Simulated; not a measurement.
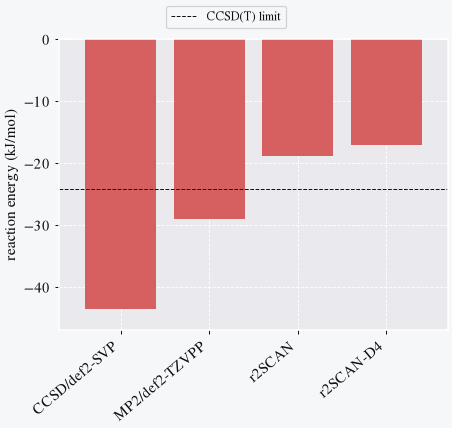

Electronic reaction energy of Si₂H₃BrF₂ (F[Si](F)([SiH3])Br) + H₂ ([H][H]) → SiHBrF₂ (F[SiH](F)Br) + SiH₄ ([SiH4]) (SMILES in brackets) at several levels (functionals in def2-TZVPP unless a basis is named), isolated molecules at PBE0-D4 triple-zeta geometries, minima by their frequencies, no zero-point or thermal terms. The line is frozen-core CCSD(T) at the basis limit (MP2 extrapolated from triple and quadruple zeta, plus CCSD(T) less MP2 in a smaller set). No dispersion term is added to r2SCAN. The distance of CCSD/def2-SVP and MP2/def2-TZVPP to the limit includes basis error. The limit lies 4.7 kJ/mol from CCSD(T)/def2-TZVPP, so the line itself is uncertain by a part of that.

What do zero-point energy and temperature add?

Zero-point change 12.1 kJ/mol; at 298.15 K and 1 bar the CCSD(T) limit plus thermal terms gives an enthalpy of reaction of −18.1 and a free energy of −21.4 kJ/mol (harmonic PBE0-D4 modes, ideal gas).

What range do the values span, the line included?

From −43.5 kJ/mol (CCSD/def2-SVP) to −17.1 kJ/mol (r2SCAN-D4).

Caveats: no scalar relativity up to krypton; outer-core shells are correlated without core-valence functions, which makes the correlated values less sure.
